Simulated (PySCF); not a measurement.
**C$_{2}$H$_{5}$F$_{2}$OSi$_{2}$ (doublet): density, localisation and related maps**

```
atom    x (Å)    y (Å)    z (Å)
   F   1.0132  -1.5164  -1.8446
   C   0.5637  -0.7435  -0.8296
   C  -0.8518  -0.3073  -0.9056
  Si  -1.0695   0.8920   0.5576
   F  -2.1785   0.3216   1.5689
   O   0.3702   0.7641   1.2737
  Si   1.5698  -0.1799   0.6266
   H  -1.5223  -1.1708  -0.8212
   H  -1.0629   0.1247  -1.8881
   H  -1.3743   2.2758   0.2838
   H   2.6685   0.7305   0.3191
   H   1.8752  -1.1914   1.6333
```

Geometry: GFN2-xTB.

Computed with UKS B3LYP, pcH-1 on C F H O Si, non-relativistic, mean-field spin-orbit, GIAO in PySCF 2.14.0, density-fitted response routines.

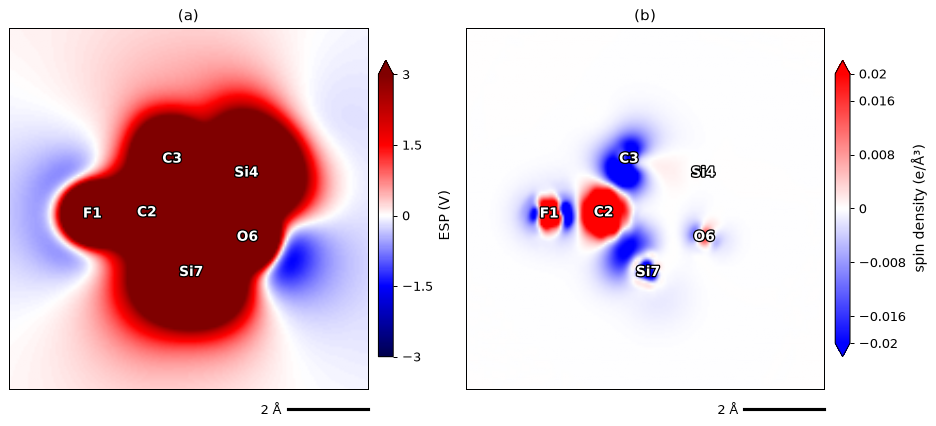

Figure 1. (a) molecular electrostatic potential; (b) spin density on the plane of atoms F1, C2 and Si7.

Question: Read the bonding off the picture.

Answer:
- The plane passes through F, C, Si and O nuclei.
- The unpaired spin (1 electron) lies mostly on C2 (about 0.6) and F1 (about 0.1), in electrons by Hirshfeld's partition.
- In this plane, outside the dense part of the molecule, the potential is most negative (−1.5 V) near O6.

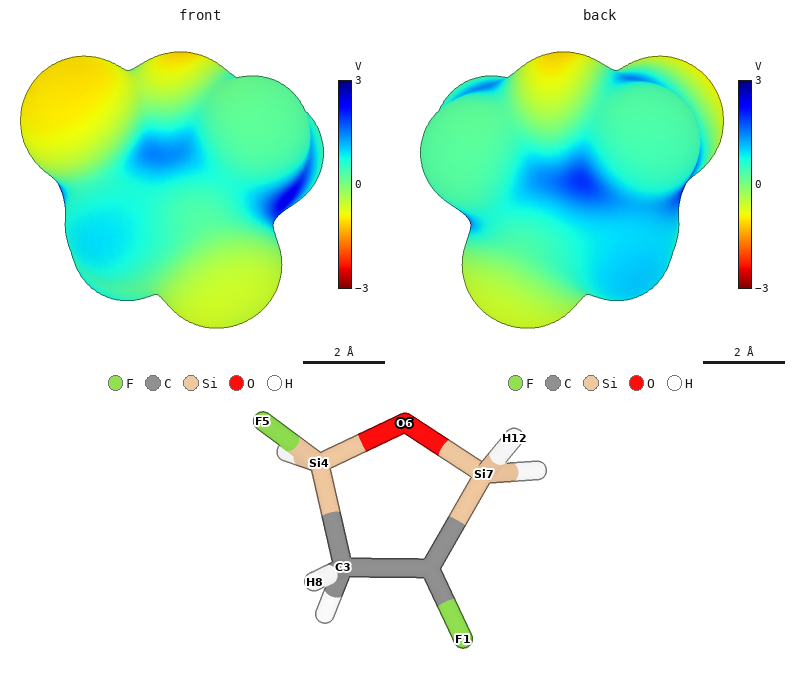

Figure 2. The molecular electrostatic potential painted on the density surface at 0.002 e/bohr³, seen from the front and from behind; the colour scale runs from red (negative) to blue (positive). The bare structure is drawn below in the same view.

Question: Where is the surface potential most negative and most positive?

Answer: The most negative region (about −1.1 V, or −25 kcal/mol for a unit charge) lies over F5 and O6, the most positive (about +2.2 V, or +51 kcal/mol for a unit charge) over Si7.

Timing: the PySCF run behind this (12 atoms in its input) needed 60 s on one thread of Arm Neoverse V2, with a peak memory of 0.88 GiB. The host was shared with other jobs.
